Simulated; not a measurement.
**Br on Ni(111): change of the work function**

How does Br on the fcc site change the work function of Ni(111) as the layer fills?

Calculated with an electronic-structure code; plane-wave DFT, PBE, built-in PAW.

## 1. The starting structure

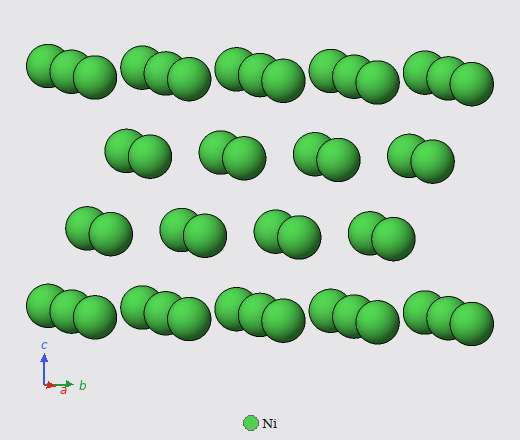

Start, viewed from the side, with the c axis up; nickel green. 2×4×1 cells are drawn. Some periodic images of atoms are drawn too.

The cell holds 4 atoms: 4 Ni. Its edges and angles: a = 2.489 Å, b = 2.489 Å, c = 24.097 Å, α = 90.0°, β = 90.0°, γ = 60.0°. Vacuum lies along c.

## 2. The clean slab

The bare slab comes first, as the zero from which every change is counted. The two lowest layers are held at bulk places and the upper ones relax. The dipole correction removes the false field that a one-sided slab makes across the periodic vacuum, so each face gets a flat vacuum level of its own.

input.yaml

```yaml
crystal:
  lattice:
    - [2.4890158698, 0.0, 0.0]
    - [1.2445079349, 2.1555509736, 0.0]
    - [0.0, 0.0, 24.0968188426]
  atoms:
    - { symbol: Ni, position: [0.0, 0.0, 0.3734932839], spin: 0.7 }
    - { symbol: Ni, position: [0.3333333333, 0.3333333333, 0.4578310946], spin: 0.7 }
    - { symbol: Ni, position: [0.6666666667, 0.6666666667, 0.5421689054], spin: 0.7 }
    - { symbol: Ni, position: [0.0, 0.0, 0.6265067161], spin: 0.7 }
magnetization:
  spin_polarized: true
kpoints:
  mp_grid: { grid: [12, 12, 1] }
hamiltonian:
  xc: pbe
scf:
  occupations: { method: fermi_dirac, width: 0.1 }
  convergence: { dr2_threshold: 1.0e-08 }
efield:
  axis: 3
  dipole_correction: true
  ramp_position: 0.97
  ramp_width: 0.06
relax:
  f_tol: 0.02
  max_steps: 60
  constraints: [{ sites: [0, 1] }]
output:
  write_potential: true
  write_density: true
  volumetric_format: npy
```

On the command line:

```console
$ dft run input.yaml --threads 4 --pin off --max-ram 16384MiB --backend cpu --events-out ev --progress --plain --runs-dir out
```

Numbers of over 12 decimals in the logs are rounded to 6 here.

Output:

```text
Engine: dft, aarch64-unknown-linux-gnu
Pseudopotentials: kind: paw
Pseudopotential: Ni, paw, valence charge 18, recommended cutoff 420 eV (normal), Ni.paw
Functional definition: PBE
  parameter kappa = 0.804
  parameter beta = 0.066725
  exchange = pbe_x(kappa = kappa, mu = beta*pi^2/3)
  correlation = pbe_c(beta = beta)
Crystal: 4 atoms, lattice volume = 129.284 Å³
Basis set: ecut = 420 eV, 2439 PW (Γ), exchange–correlation on 36×36×324 points (8 copies of the dense FFT grid, shifted against one another)
Bands: 45, of which v1, the nominal top of the filled ones, is band 36 counted from 1 (35 counted from 0)
Symmetry: 6 space group operations
k-points: 19 of 144 (time reversal used)
Non-local potential: Ni, projectors of the file, l = 0: 3, l = 1: 2, l = 2: 3, l = 3: 1
PAW form: soft (Blöchl's): semilocal exchange-correlation on the pseudo side does not see the compensation charge
PAW one-centre angular grid: Ni, 590 points (default); XC on 64 Gauss nodes
Initial density: superposition of atomic densities (neutral atoms: chi_scale 0, normalization atom)
Starting moments: Σ|m| = 2.8 μB on 4 of 4 sites
Initial wavefunctions: pseudopotential atomic-orbital guess
Functional: x = pbe(κ = 0.804, μ = 0.219515), c = pbe(β = 0.066725)
SCF iter   1: F=—  HF=-23353.905145 eV  |F-HF|=—  |Δ(HF+E_count)|=         —  Δρ=2.86e-2 (↑1.12e-2 ↓2.86e-2)  dr2=2.62e0  dr2_m=2.76e-1  M=2.997 μB ∫|m|=3.146 μB  β_m=1.00  ethr=3.10e-3  p=0.000 e·Å  D=3.58e-13 V/Å  ΔV_dip=-0.00 eV  dr2_dipole=4.80e-7  V_vac-E_F(+/−)=7.25/7.25 eV  ⟨swp⟩=10.9  Hψ=8806  notcnv=0  defer=16
Mixer restart at iter 1: flushing history
efield: sawtooth ramp at fractional position 0.9700 (set: `efield.ramp_position`, or a place that a band, a saddle search or an elastic batch's reference lends), width 0.0600; the density the first Hamiltonian is built on has a dipole p = 0.000 e·Å; the dipole correction subtracts the counter field D = 3.58e-13 V/Å, which shifts the + side's vacuum level by -0.00 eV against the − side's; the planar-averaged density in the ramp window peaks in size at 7.6e-6 e/Å³
preconditioner: auto → LDOS  [metal: Δε(μ)=0.005 eV  Ē_g=7.174 eV  σ=0.100 eV  W_gap=0.01  n_scr=18 (ndim 8)  ℏωp=20.7 eV  f_vac=0.604  D(μ)=7.90/eV (n_scr^D=102)]
spin=Collinear: LDOS preconditioning applied to the charge; magnetization (m = ρ↑ − ρ↓) channel mixes plain (no charge-response kernel on spin).
SCF iter   2: F=—  HF=-23354.537091 eV  |F-HF|=—  |Δ(HF+E_count)|=   6.32e-1  Δρ=1.21e-2 (↑1.21e-2 ↓9.37e-3)  dr2=4.70e-1  dr2_m=6.08e-3  M=2.950 μB ∫|m|=3.239 μB  β_m=0.32  ethr=3.10e-3  p=-0.000 e·Å  D=-1.18e-5 V/Å  ΔV_dip=0.00 eV  dr2_dipole=1.68e-7  V_vac-E_F(+/−)=6.45/6.45 eV  ⟨swp⟩=2.3  Hψ=2954  notcnv=0  defer=39
density mixer auto → msr1: a metal under ldos (density of states about μ 3.85 of a free-electron gas's, 18 screened modes)
SCF iter   3: F=—  HF=-23355.900691 eV  |F-HF|=—  |Δ(HF+E_count)|=    1.36e0  Δρ=6.31e-3 (↑6.31e-3 ↓4.98e-3)  dr2=1.22e-1  dr2_m=5.55e-3  M=2.942 μB ∫|m|=3.263 μB  β_m=0.52  ethr=6.53e-4  p=-0.000 e·Å  D=-2.13e-7 V/Å  ΔV_dip=0.00 eV  dr2_dipole=6.03e-9  V_vac-E_F(+/−)=6.01/6.01 eV  ⟨swp⟩=3.0  Hψ=2841  notcnv=0  defer=40
SCF iter   4: F=—  HF=-23357.393574 eV  |F-HF|=—  |Δ(HF+E_count)|=         —  Δρ=6.98e-3 (↑4.12e-3 ↓6.98e-3)  dr2=1.03e-1  dr2_m=3.75e-3  M=2.826 μB ∫|m|=3.215 μB  β_m=0.52  ethr=1.70e-4  p=-0.000 e·Å  D=-2.46e-6 V/Å  ΔV_dip=0.00 eV  dr2_dipole=3.15e-9  V_vac-E_F(+/−)=5.44/5.44 eV  ⟨swp⟩=3.7  Hψ=3872  notcnv=0  defer=38
SCF iter   5: F=—  HF=-23357.642354 eV  |F-HF|=—  |Δ(HF+E_count)|=   2.49e-1  Δρ=4.88e-3 (↑1.50e-3 ↓4.88e-3)  dr2=3.19e-2  dr2_m=5.57e-3  M=2.736 μB ∫|m|=3.135 μB  β_m=0.76  ethr=1.43e-4  p=0.000 e·Å  D=1.02e-6 V/Å  ΔV_dip=-0.00 eV  dr2_dipole=4.32e-9  V_vac-E_F(+/−)=5.26/5.26 eV  ⟨swp⟩=2.4  Hψ=2763  notcnv=0  defer=40
SCF iter   6: F=—  HF=-23357.693928 eV  |F-HF|=—  |Δ(HF+E_count)|=   5.16e-2  Δρ=2.88e-3 (↑1.47e-3 ↓2.88e-3)  dr2=1.26e-2  dr2_m=1.52e-3  M=2.669 μB ∫|m|=3.070 μB  β_m=0.86  ethr=4.44e-5  p=-0.000 e·Å  D=-5.89e-6 V/Å  ΔV_dip=0.00 eV  dr2_dipole=2.14e-8  V_vac-E_F(+/−)=5.15/5.15 eV  ⟨swp⟩=2.2  Hψ=2708  notcnv=0  defer=40
SCF iter   7: F=—  HF=-23357.694448 eV  |F-HF|=—  |Δ(HF+E_count)|=   5.20e-4  Δρ=2.31e-3 (↑1.35e-3 ↓2.31e-3)  dr2=9.68e-3  dr2_m=5.46e-4  M=2.662 μB ∫|m|=3.065 μB  β_m=0.72  ethr=1.75e-5  p=0.000 e·Å  D=1.37e-5 V/Å  ΔV_dip=-0.00 eV  dr2_dipole=5.06e-8  V_vac-E_F(+/−)=5.06/5.06 eV  ⟨swp⟩=2.7  Hψ=3609  notcnv=0  defer=46
SCF iter   8: F=—  HF=-23357.693229 eV  |F-HF|=—  |Δ(HF+E_count)|=   1.22e-3  Δρ=4.06e-4 (↑1.85e-4 ↓4.06e-4)  dr2=3.64e-4  dr2_m=1.71e-5  M=2.660 μB ∫|m|=3.064 μB  β_m=0.68  ethr=1.34e-5  p=-0.000 e·Å  D=-3.62e-6 V/Å  ΔV_dip=0.00 eV  dr2_dipole=1.02e-8  V_vac-E_F(+/−)=5.09/5.09 eV  ⟨swp⟩=2.0  Hψ=2577  notcnv=0  defer=48
SCF iter   9: F=—  HF=-23357.693190 eV  |F-HF|=—  |Δ(HF+E_count)|=   3.90e-5  Δρ=1.79e-4 (↑7.00e-5 ↓1.79e-4)  dr2=3.02e-5  dr2_m=1.70e-5  M=2.661 μB ∫|m|=3.067 μB  β_m=0.69  ethr=5.05e-7  p=0.000 e·Å  D=3.89e-6 V/Å  ΔV_dip=-0.00 eV  dr2_dipole=1.53e-8  V_vac-E_F(+/−)=5.09/5.09 eV  ⟨swp⟩=3.2  Hψ=3585  notcnv=0  defer=48
SCF iter  10: F=—  HF=-23357.693186 eV  |F-HF|=—  |Δ(HF+E_count)|=   3.73e-6  Δρ=5.06e-5 (↑4.29e-5 ↓5.06e-5)  dr2=1.84e-6  dr2_m=2.32e-6  M=2.661 μB ∫|m|=3.067 μB  β_m=0.80  ethr=4.19e-8  p=-0.000 e·Å  D=-3.67e-6 V/Å  ΔV_dip=0.00 eV  dr2_dipole=5.53e-9  V_vac-E_F(+/−)=5.08/5.08 eV  ⟨swp⟩=2.1  Hψ=2621  notcnv=0  defer=48
SCF iter  11: F=—  HF=-23357.693187 eV  |F-HF|=—  |Δ(HF+E_count)|=   9.70e-7  Δρ=2.05e-5 (↑1.28e-5 ↓2.05e-5)  dr2=6.07e-7  dr2_m=1.91e-7  M=2.661 μB ∫|m|=3.067 μB  β_m=0.87  ethr=2.55e-9  p=0.000 e·Å  D=7.88e-6 V/Å  ΔV_dip=-0.00 eV  dr2_dipole=2.87e-8  V_vac-E_F(+/−)=5.08/5.08 eV  ⟨swp⟩=2.1  Hψ=2535  notcnv=0  defer=48
SCF iter  12: F=—  HF=-23357.693187 eV  |F-HF|=—  |Δ(HF+E_count)|=   2.51e-7  Δρ=1.80e-5 (↑1.51e-5 ↓1.80e-5)  dr2=9.33e-7  dr2_m=1.72e-8  M=2.661 μB ∫|m|=3.067 μB  β_m=0.65  ethr=8.43e-10  p=-0.000 e·Å  D=-1.24e-5 V/Å  ΔV_dip=0.00 eV  dr2_dipole=7.47e-8  V_vac-E_F(+/−)=5.08/5.08 eV  ⟨swp⟩=2.5  Hψ=3401  notcnv=0  defer=48
SCF iter  13: F=—  HF=-23357.693187 eV  |F-HF|=—  |Δ(HF+E_count)|=   2.13e-7  Δρ=3.08e-6 (↑2.15e-6 ↓3.08e-6)  dr2=3.91e-8  dr2_m=2.54e-9  M=2.661 μB ∫|m|=3.067 μB  β_m=0.82  ethr=8.43e-10  p=-0.000 e·Å  D=-2.09e-6 V/Å  ΔV_dip=0.00 eV  dr2_dipole=9.96e-9  V_vac-E_F(+/−)=5.08/5.08 eV  ⟨swp⟩=2.1  Hψ=2507  notcnv=0  defer=48
[...]
density mixer auto → msr1: a metal under ldos (density of states about μ 3.54 of a free-electron gas's, 18 screened modes)
SCF iter   3: F=—  HF=-23357.695252 eV  |F-HF|=—  |Δ(HF+E_count)|=   3.47e-6  Δρ=3.61e-4 (↑3.61e-4 ↓2.26e-4)  dr2=1.98e-4  dr2_m=3.76e-5  M=2.664 μB ∫|m|=3.069 μB  β_m=0.44  ethr=1.15e-6  p=0.001 e·Å  D=1.05e-3 V/Å  ΔV_dip=-0.03 eV  dr2_dipole=3.96e-5  V_vac-E_F(+/−)=5.05/5.08 eV  ⟨swp⟩=1.8  Hψ=2163  notcnv=0  defer=48
SCF iter   4: F=—  HF=-23357.695307 eV  |F-HF|=—  |Δ(HF+E_count)|=   5.46e-5  Δρ=1.71e-4 (↑1.71e-4 ↓1.57e-4)  dr2=3.30e-5  dr2_m=2.06e-5  M=2.663 μB ∫|m|=3.067 μB  β_m=0.46  ethr=2.74e-7  p=0.001 e·Å  D=8.26e-4 V/Å  ΔV_dip=-0.02 eV  dr2_dipole=2.43e-8  V_vac-E_F(+/−)=5.06/5.08 eV  ⟨swp⟩=1.5  Hψ=1921  notcnv=0  defer=48
SCF iter   5: F=—  HF=-23357.695322 eV  |F-HF|=—  |Δ(HF+E_count)|=   1.50e-5  Δρ=7.39e-5 (↑5.22e-5 ↓7.39e-5)  dr2=5.11e-6  dr2_m=4.02e-6  M=2.662 μB ∫|m|=3.067 μB  β_m=0.61  ethr=4.58e-8  p=0.000 e·Å  D=6.00e-4 V/Å  ΔV_dip=-0.01 eV  dr2_dipole=8.35e-7  V_vac-E_F(+/−)=5.07/5.08 eV  ⟨swp⟩=2.1  Hψ=2952  notcnv=0  defer=48
SCF iter   6: F=—  HF=-23357.695328 eV  |F-HF|=—  |Δ(HF+E_count)|=   6.07e-6  Δρ=4.54e-5 (↑4.33e-5 ↓4.54e-5)  dr2=5.56e-6  dr2_m=7.72e-7  M=2.661 μB ∫|m|=3.066 μB  β_m=0.57  ethr=7.10e-9  p=0.000 e·Å  D=4.49e-4 V/Å  ΔV_dip=-0.01 eV  dr2_dipole=1.56e-7  V_vac-E_F(+/−)=5.07/5.08 eV  ⟨swp⟩=3.1  Hψ=3518  notcnv=0  defer=48
SCF iter   7: F=—  HF=-23357.695328 eV  |F-HF|=—  |Δ(HF+E_count)|=   4.70e-7  Δρ=2.52e-5 (↑2.52e-5 ↓1.49e-5)  dr2=2.59e-6  dr2_m=2.45e-7  M=2.661 μB ∫|m|=3.065 μB  β_m=0.52  ethr=7.10e-9  p=0.000 e·Å  D=3.65e-4 V/Å  ΔV_dip=-0.01 eV  dr2_dipole=9.20e-7  V_vac-E_F(+/−)=5.07/5.08 eV  ⟨swp⟩=2.1  Hψ=2796  notcnv=0  defer=48
SCF iter   8: F=—  HF=-23357.695328 eV  |F-HF|=—  |Δ(HF+E_count)|=   1.08e-7  Δρ=1.02e-5 (↑9.82e-6 ↓1.02e-5)  dr2=4.18e-8  dr2_m=1.01e-7  M=2.661 μB ∫|m|=3.065 μB  β_m=0.69  ethr=3.59e-9  p=0.000 e·Å  D=3.80e-4 V/Å  ΔV_dip=-0.01 eV  dr2_dipole=2.27e-9  V_vac-E_F(+/−)=5.07/5.08 eV  ⟨swp⟩=2.4  Hψ=2355  notcnv=0  defer=48
SCF iter   9: F=—  HF=-23357.695329 eV  |F-HF|=—  |Δ(HF+E_count)|=   1.88e-7  Δρ=4.90e-6 (↑4.07e-6 ↓4.90e-6)  dr2=1.37e-7  dr2_m=1.16e-8  M=2.660 μB ∫|m|=3.065 μB  β_m=0.62  ethr=5.81e-11  p=0.000 e·Å  D=3.76e-4 V/Å  ΔV_dip=-0.01 eV  dr2_dipole=2.33e-9  V_vac-E_F(+/−)=5.07/5.08 eV  ⟨swp⟩=3.1  Hψ=3695  notcnv=0  defer=48
SCF iter  10: F=—  HF=-23357.695329 eV  |F-HF|=—  |Δ(HF+E_count)|=   1.76e-9  Δρ=2.50e-6 (↑2.50e-6 ↓2.27e-6)  dr2=2.53e-8  dr2_m=3.14e-9  M=2.660 μB ∫|m|=3.065 μB  β_m=0.56  ethr=5.81e-11  p=0.000 e·Å  D=3.70e-4 V/Å  ΔV_dip=-0.01 eV  dr2_dipole=7.75e-9  V_vac-E_F(+/−)=5.07/5.08 eV  ⟨swp⟩=2.3  Hψ=3262  notcnv=0  defer=48
SCF iter  11: F=—  HF=-23357.695329 eV  |F-HF|=—  |Δ(HF+E_count)|=   3.96e-9  Δρ=1.37e-6 (↑1.37e-6 ↓1.25e-6)  dr2=3.07e-9  dr2_m=1.07e-9  M=2.660 μB ∫|m|=3.065 μB  β_m=0.56  ethr=3.52e-11  p=0.000 e·Å  D=3.74e-4 V/Å  ΔV_dip=-0.01 eV  dr2_dipole=4.12e-10  V_vac-E_F(+/−)=5.07/5.08 eV  ⟨swp⟩=2.0  Hψ=2494  notcnv=0  defer=48
SCF iter  12: F=—  HF=-23357.695329 eV  |F-HF|=—  |Δ(HF+E_count)|=  3.27e-11  Δρ=9.58e-7 (↑9.58e-7 ↓4.74e-7)  dr2=1.33e-9  dr2_m=5.63e-10  M=2.660 μB ∫|m|=3.065 μB  β_m=0.78  ethr=4.27e-12  p=0.000 e·Å  D=3.75e-4 V/Å  ΔV_dip=-0.01 eV  dr2_dipole=6.93e-11  V_vac-E_F(+/−)=5.07/5.08 eV  ⟨swp⟩=2.1  Hψ=2475  notcnv=0  defer=48
SCF iter  13: F=—  HF=-23357.695329 eV  |F-HF|=—  |Δ(HF+E_count)|=   1.54e-9  Δρ=2.68e-6 (↑4.01e-7 ↓2.68e-6)  dr2=1.69e-8  dr2_m=1.71e-9  M=2.660 μB ∫|m|=3.065 μB  β_m=0.89  ethr=1.84e-12  p=0.000 e·Å  D=3.77e-4 V/Å  ΔV_dip=-0.01 eV  dr2_dipole=1.12e-11  V_vac-E_F(+/−)=5.07/5.08 eV  ⟨swp⟩=2.0  Hψ=2430  notcnv=0  defer=48
SCF iter  14: F=-23357.695329 eV  HF=-23357.695329 eV  |F-HF|=3.15e-9  |Δ(HF+E_count)|=  7.89e-10  Δρ=9.53e-7 (↑4.16e-7 ↓9.53e-7)  dr2=3.21e-9  dr2_m=1.09e-10  M=2.660 μB ∫|m|=3.065 μB  ethr=1.84e-12  p=0.000 e·Å  D=3.78e-4 V/Å  ΔV_dip=-0.01 eV  dr2_dipole=6.19e-10  V_vac-E_F(+/−)=5.07/5.08 eV  ⟨swp⟩=6.3  Hψ=10600  notcnv=0
SCF 3 converged in 14 iterations: F = -23357.695329 eV  dr2 = 3.21e-9
relax step   3: F+E_penalty+E_count = -23357.69532856 eV  Δ(F+E_penalty+E_count) = -7.170e-4 eV  max|allowed force component| = 2.492e-3 eV/Å  Δτ_max = 0.0193 Å  (14 SCF iters, accepted)
NSCF: frozen V_eff on 19 k-points
the band table was solved once a step of the walk had ended and its energy, with any forces and stress, was formed, with the checks that follow a solve (9208 applications of the Hamiltonian). They found nothing against the state; the energy, forces and stress were not computed again (output.eigenvalues in the input reference)
WARN: The output density's exchange-correlation potential varies sharply where the density is thin. Do not read a vacuum level from v_tot or v_xc, or from such a field of the output density. On a cell that repeats whose density bears no net charge and no dipole along the vacuum's axis use v_es (v_loc + v_h of the components); under efield.dipole_correction with no amplitude use v_es + v_field, which holds any externa [...]
SCF converged after 14 iterations
Magnetization: 2.6604 μB (37.3302 up, 34.6698 down)
Absolute magnetization: 3.0681 μB (∫|ρ↑−ρ↓|, with the PAW one-centre terms)
Spin contamination: 0.0397 ħ² per cell (⟨S²⟩ above its minimum at these occupations)
Per-site moments (μB) at R_I (Å): [(0.697093, 1.026719), (0.715500, 1.024444), (0.716982, 1.017614), (0.700574, 1.017614)]
Free energy (F): -23357.695329 eV
Harris-Foulkes:  -23357.695329 eV  (|F-HF|=3.15e-9)
Internal energy: -23357.459514 eV  (E = F + TS)
E sigma→0 (E₀):  -23357.577421 eV
Entropy (-TS):   -0.235815 eV (-58.954 meV/atom)
Fermi energy:    2.806611 eV
Dipole field:    D = 0.000420 V/Å  (p = 0.000300 e·Å, saw-weighted, corrected)
Work function:   Φ+ = 5.0720 eV   Φ− = 5.0821 eV
Levels:          The Fermi level and band energies are counted from a zero that moves with the ramp; work functions are not
--- Per-component energies (eV) ---
  E_band       = -2233.047890
  E_kinetic    = 1126.070206
  E_local      = -172553.846970  (includes V_loc(G=0)·N_el)
  E_nonlocal   = 2547.333296
  E_hartree    = 84594.354199
  E_xc         = -336.334423
  E_vxc        = -433.429848  (∫ρ·V_xc dr)
  E_paw        = -6522.740071  (= ΣΔE_a)
  E_vpaw       = -2107.890488  (= ΣTr[D̂ρ^β])
  E_aug_tail   = 0.002094  (compensation charges beyond the density's cutoff)
  E_efield     = 0.000000  (sawtooth field / dipole correction)
  E_vefield    = 0.000307  (∫n·V_field dr)
  E_ewald      = 67787.702154
  E_smearing   = -0.235815  (= −TS)
  E_closure    = -0.000000  (closes the sum)
  Σ components = -23357.695329   (vs F -23357.695329, Δ=0.00e0)
--- Forces (eV/Å), atoms counted from 1 ---
  atom   1  Ni    -0.00000000    -0.00000000     0.14360102
  atom   2  Ni    -0.00000000     0.00000000    -0.14452175
  atom   3  Ni     0.00000000    -0.00000000    -0.00158484
  atom   4  Ni     0.00000000     0.00000000     0.00249224
  max |Σ_I F_I| component: 1.33e-5 eV/Å
--- Band table (eV; the first three rows and the last of 38) ---
  k-point 0 ↑: bands = [... 32 lower, 1.4980, 1.6464, 1.6464, 2.0208, 2.0208, 2.1301, 2.1788, 2.1788, ... 5 higher]
  k-point 1 ↑: bands = [... 32 lower, 1.4402, 1.5080, 1.6627, 1.6938, 1.8504, 2.0182, 2.1827, 2.7997, ... 5 higher]
  k-point 2 ↑: bands = [... 32 lower, 1.2167, 1.3936, 1.5035, 1.6730, 2.0108, 2.1822, 2.1914, 3.6577, ... 5 higher]
  k-point 18 ↓: bands = [... 32 lower, 2.7441, 2.8850, 2.8850, 2.8927, 7.8453, 8.0826, 8.0958, 8.8517, ... 5 higher]
--- Relaxed structure (3 steps of the walk, 3 accepted, 0 SCFs on fresh bases) ---
  F+E_penalty+E_count = -23357.69532856 eV   max|allowed force component| = 2.492e-3 eV/Å
  atoms:
    - { symbol: Ni, position: [0.0, 0.0, 0.373493] }
    - { symbol: Ni, position: [0.333333, 0.333333, 0.4578310946] }
    - { symbol: Ni, position: [0.666667, 0.666667, 0.541888] }
    - { symbol: Ni, position: [0, 0.0, 0.625102] }
```

It took 29 s on 4 threads of Arm Neoverse V1, shared host; peak memory 0.54 GiB; 1.9 min of CPU time.

Step by step:

| step | energy less that of the first step (eV) | largest force component (eV/Å) |
| --- | --- | --- |
| 1 | 0.0000 | 0.1468 |
| 2 | -0.0014 | 0.0868 |
| 3 | -0.0021 | 0.0025 |

The run keeps the 6 symmetry operations that it works with, so distortions that break them were not tested.

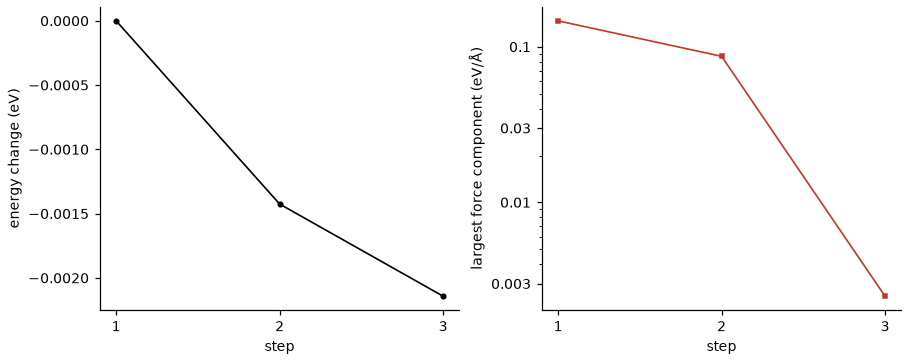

Energy and largest force along the relaxation.

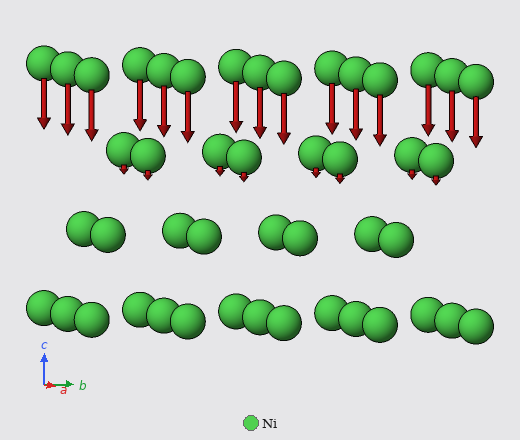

Displacements in the relaxation, exaggerated; the longest in the cell stands for 0.03 Å. 2×4×1 cells are drawn. Some periodic images of atoms are drawn too.

The atoms that moved most (Å):

| atom | dx | dy | dz | length |
| --- | --- | --- | --- | --- |
| Ni4 | 0.000 | 0.000 | -0.034 | 0.034 |
| Ni3 | 0.000 | 0.000 | -0.007 | 0.007 |

Final coordinates:

```cif
data_structure
_symmetry_space_group_name_H-M 'P 1'
_symmetry_Int_Tables_number 1
_cell_length_a 2.4890
_cell_length_b 2.4890
_cell_length_c 24.0968
_cell_angle_alpha 90.000
_cell_angle_beta 90.000
_cell_angle_gamma 60.000
_cell_volume 129.28
loop_
_atom_site_label
_atom_site_type_symbol
_atom_site_fract_x
_atom_site_fract_y
_atom_site_fract_z
_atom_site_occupancy
Ni1 Ni 0.00000 0.00000 0.37349 1
Ni2 Ni 0.33333 0.33333 0.45783 1
Ni3 Ni 0.66667 0.66667 0.54189 1
Ni4 Ni 0.00000 0.00000 0.62510 1
```

Numbers from this step:

- energy at zero smearing: -23357.5774 eV
- total moment: 2.660 μB
- site moments: 0.6971, 0.7155, 0.7170, 0.7006 μB
- work function, upper face: 5.072 eV
- dipole along the normal: 3.00e-4 e·Å

Running mean over 2.032 Å of the planar mean; the ramp of the sawtooth is left out. The electron's electrostatic potential energy less the Fermi level by z:

| z (Å) | electron's electrostatic potential energy less the Fermi level (eV) |
| --- | --- |
| 4 | 5.08 |
| 6 | 5.03 |
| 8 | -3.19 |
| 10 | -10.3 |
| 12 | -10.5 |
| 14 | -10.6 |
| 16 | -3.97 |
| 18 | 5.01 |
| 20 | 5.07 |

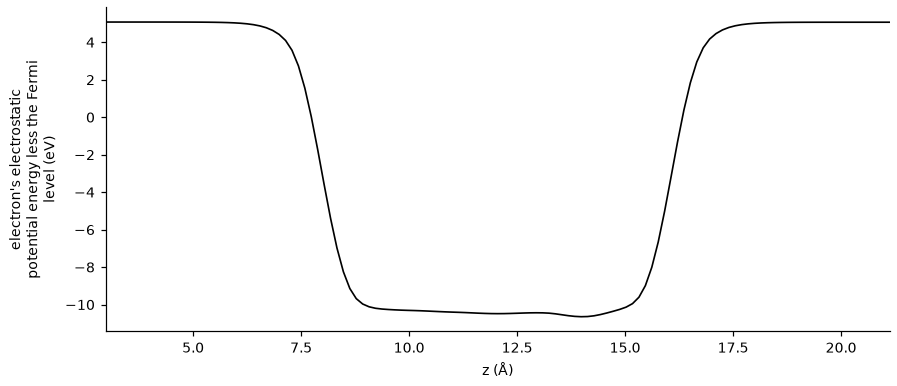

Electron's electrostatic potential energy less the Fermi level, plotted against z.

(Part 1 of 4 ends here.)

[Logs are printed without paths, hosts, clocks, repeated set-up lines and the standing remarks that a program may print on its own settings, such as how far it seeks lower states.]

[Hosts, paths, dates, database ids (printed as entryN), source tags and the programs' standing remarks are cut or masked in the printed files.]

[Maps of the electrostatic potential energy from the program leave out the sawtooth potential of an applied field or a dipole correction, so their vacuum need not be flat; planar profiles and work functions include it.]
